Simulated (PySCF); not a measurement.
# NMR shielding calculation of C5H14OSi

System: C5H14OSi.
Method: GIAO PBE0/STO-3G NMR shielding, non-relativistic, gas phase (PySCF 2.14.0).

The run did not end well. The geometry comes from this level: GFN2-xTB.

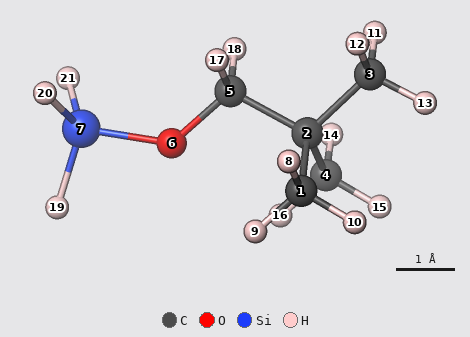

Figure 1. The input geometry (ball-and-stick view, seen at a tilt; atoms are numbered from 1 in the order of the input). Bond lengths as drawn: C–C 1.53 to 1.54 Å, C–H 1.09 to 1.10 Å, C–O 1.40 Å, H–Si 1.45 to 1.47 Å and O–Si 1.61 Å.

### Input
```
{"job": {"kind": "nmr", "xc": "PBE0", "basis": "STO-3G", "pop": false, "scf": {"diis": false, "max_cycle": 57}}, "charge": 0, "multiplicity": 1}
C     -1.100770     1.327661    -0.417901
C     -0.837499    -0.090074     0.092192
C     -1.909731    -0.486233     1.108311
C     -0.839676    -1.074029    -1.078774
C      0.537634    -0.129622     0.778920
O      1.545459     0.227210    -0.118796
Si     3.140840     0.343593     0.100822
H     -1.114292     2.033969     0.409859
H     -0.317993     1.623946    -1.111209
H     -2.059106     1.375765    -0.929688
H     -1.730591    -1.490531     1.486208
H     -1.915358     0.201572     1.951188
H     -2.891378    -0.464994     0.641169
H     -0.666174    -2.088123    -0.724392
H     -1.795619    -1.046918    -1.596368
H     -0.052754    -0.815423    -1.782268
H      0.544971     0.560895     1.632207
H      0.729722    -1.139377     1.164433
H      3.527343     0.754161    -1.239131
H      3.472300     1.332695     1.132875
H      3.723751    -0.939199     0.510237
```

The first line tells a small driver script what to run in PySCF; the rest is the geometry in Å.

Hardware: 1 CPU thread, shared host.

Launch command:
```bash
OMP_NUM_THREADS=1 python <driver script> task.json out
```

### Output
```
final grid: 154384 points
cycle   1  E = -556.4218311858  dE =  5.152e-01  |g| = 5.517e-01  |ddm| = 5.286e+00
cycle   2  E = -556.3856388250  dE =  3.619e-02  |g| = 7.013e-01  |ddm| = 1.769e+00
cycle   3  E = -556.4100103890  dE = -2.437e-02  |g| = 5.845e-01  |ddm| = 1.813e+00
cycle   4  E = -556.3396373040  dE =  7.037e-02  |g| = 8.129e-01  |ddm| = 1.962e+00
cycle   5  E = -556.3727376691  dE = -3.310e-02  |g| = 6.645e-01  |ddm| = 2.080e+00
cycle   6  E = -556.2554628607  dE =  1.173e-01  |g| = 9.879e-01  |ddm| = 2.302e+00
cycle   7  E = -556.3118420112  dE = -5.638e-02  |g| = 7.739e-01  |ddm| = 2.462e+00
cycle   8  E = -556.0997711704  dE =  2.121e-01  |g| = 1.255e+00  |ddm| = 2.789e+00
cycle   9  E = -556.2090442985  dE = -1.093e-01  |g| = 9.205e-01  |ddm| = 3.006e+00
cycle  10  E = -555.7711128484  dE =  4.379e-01  |g| = 1.696e+00  |ddm| = 3.522e+00
cycle  11  E = -556.0161013126  dE = -2.450e-01  |g| = 1.124e+00  |ddm| = 3.831e+00
cycle  12  E = -554.9228145855  dE =  1.093e+00  |g| = 2.496e+00  |ddm| = 4.748e+00
cycle  13  E = -555.5769629646  dE = -6.541e-01  |g| = 1.441e+00  |ddm| = 5.219e+00
cycle  14  E = -551.0907968256  dE =  4.486e+00  |g| = 3.464e+00  |ddm| = 8.133e+00
cycle  15  E = -551.0715624471  dE =  1.923e-02  |g| = 2.135e+00  |ddm| = 9.999e+00
cycle  16  E = -537.4765148392  dE =  1.360e+01  |g| = 4.597e+00  |ddm| = 1.253e+01
cycle  17  E = -539.0153177674  dE = -1.539e+00  |g| = 3.367e+00  |ddm| = 1.473e+01
cycle  18  E = -525.4265180492  dE =  1.359e+01  |g| = 3.955e+00  |ddm| = 1.875e+01
cycle  19  E = -523.2306057632  dE =  2.196e+00  |g| = 4.121e+00  |ddm| = 2.193e+01
cycle  20  E = -511.7789555589  dE =  1.145e+01  |g| = 3.968e+00  |ddm| = 2.386e+01
cycle  21  E = -513.7339779671  dE = -1.955e+00  |g| = 4.129e+00  |ddm| = 2.497e+01
cycle  22  E = -507.7765727993  dE =  5.957e+00  |g| = 4.148e+00  |ddm| = 2.543e+01
cycle  23  E = -506.2973865783  dE =  1.479e+00  |g| = 3.534e+00  |ddm| = 2.615e+01
cycle  24  E = -498.0429225155  dE =  8.254e+00  |g| = 3.450e+00  |ddm| = 2.748e+01
cycle  25  E = -505.2885401834  dE = -7.246e+00  |g| = 3.197e+00  |ddm| = 2.725e+01
cycle  26  E = -496.5617461906  dE =  8.727e+00  |g| = 4.288e+00  |ddm| = 2.739e+01
cycle  27  E = -505.2008892141  dE = -8.639e+00  |g| = 3.155e+00  |ddm| = 2.738e+01
cycle  28  E = -493.2307909792  dE =  1.197e+01  |g| = 4.003e+00  |ddm| = 2.762e+01
cycle  29  E = -505.2279737142  dE = -1.200e+01  |g| = 3.167e+00  |ddm| = 2.763e+01
cycle  30  E = -492.9919932690  dE =  1.224e+01  |g| = 3.830e+00  |ddm| = 2.765e+01
cycle  31  E = -505.2340834272  dE = -1.224e+01  |g| = 3.171e+00  |ddm| = 2.765e+01
cycle  32  E = -492.9857987099  dE =  1.225e+01  |g| = 3.826e+00  |ddm| = 2.765e+01
cycle  33  E = -505.2343087142  dE = -1.225e+01  |g| = 3.171e+00  |ddm| = 2.765e+01
cycle  34  E = -492.9856303514  dE =  1.225e+01  |g| = 3.826e+00  |ddm| = 2.765e+01
cycle  35  E = -505.2343155989  dE = -1.225e+01  |g| = 3.171e+00  |ddm| = 2.765e+01
cycle  36  E = -492.9856256029  dE =  1.225e+01  |g| = 3.826e+00  |ddm| = 2.765e+01
cycle  37  E = -505.2343158002  dE = -1.225e+01  |g| = 3.171e+00  |ddm| = 2.765e+01
cycle  38  E = -492.9856254674  dE =  1.225e+01  |g| = 3.826e+00  |ddm| = 2.765e+01
cycle  39  E = -505.2343158061  dE = -1.225e+01  |g| = 3.171e+00  |ddm| = 2.765e+01
cycle  40  E = -492.9856254635  dE =  1.225e+01  |g| = 3.826e+00  |ddm| = 2.765e+01
cycle  41  E = -505.2343158062  dE = -1.225e+01  |g| = 3.171e+00  |ddm| = 2.765e+01
cycle  42  E = -492.9856254634  dE =  1.225e+01  |g| = 3.826e+00  |ddm| = 2.765e+01
cycle  43  E = -505.2343158062  dE = -1.225e+01  |g| = 3.171e+00  |ddm| = 2.765e+01
cycle  44  E = -492.9856254634  dE =  1.225e+01  |g| = 3.826e+00  |ddm| = 2.765e+01
cycle  45  E = -505.2343158062  dE = -1.225e+01  |g| = 3.171e+00  |ddm| = 2.765e+01
cycle  46  E = -492.9856254634  dE =  1.225e+01  |g| = 3.826e+00  |ddm| = 2.765e+01
cycle  47  E = -505.2343158062  dE = -1.225e+01  |g| = 3.171e+00  |ddm| = 2.765e+01
cycle  48  E = -492.9856254634  dE =  1.225e+01  |g| = 3.826e+00  |ddm| = 2.765e+01
cycle  49  E = -505.2343158062  dE = -1.225e+01  |g| = 3.171e+00  |ddm| = 2.765e+01
cycle  50  E = -492.9856254634  dE =  1.225e+01  |g| = 3.826e+00  |ddm| = 2.765e+01
cycle  51  E = -505.2343158062  dE = -1.225e+01  |g| = 3.171e+00  |ddm| = 2.765e+01
cycle  52  E = -492.9856254634  dE =  1.225e+01  |g| = 3.826e+00  |ddm| = 2.765e+01
cycle  53  E = -505.2343158062  dE = -1.225e+01  |g| = 3.171e+00  |ddm| = 2.765e+01
cycle  54  E = -492.9856254634  dE =  1.225e+01  |g| = 3.826e+00  |ddm| = 2.765e+01
cycle  55  E = -505.2343158062  dE = -1.225e+01  |g| = 3.171e+00  |ddm| = 2.765e+01
cycle  56  E = -492.9856254634  dE =  1.225e+01  |g| = 3.826e+00  |ddm| = 2.765e+01
cycle  57  E = -505.2343158062  dE = -1.225e+01  |g| = 3.171e+00  |ddm| = 2.765e+01
SCF not converged, last energy = -505.2343158062
```

### What the run reported

- outcome: not converged
- total energy: −505.234316 hartree
- HOMO: −15.24 eV
- LUMO: 5.03 eV
- dipole moment: 96.36 D
- wall time: 25 s
- peak memory: 0.49 GiB

### What went wrong

Some settings of this run were drawn to be unusual or wrong. The run did not converge. At least one of its steps failed, so the values that rest on that step are not results.

Hardware: one thread of Intel Xeon Platinum 8259CL. The machine was shared with other jobs.
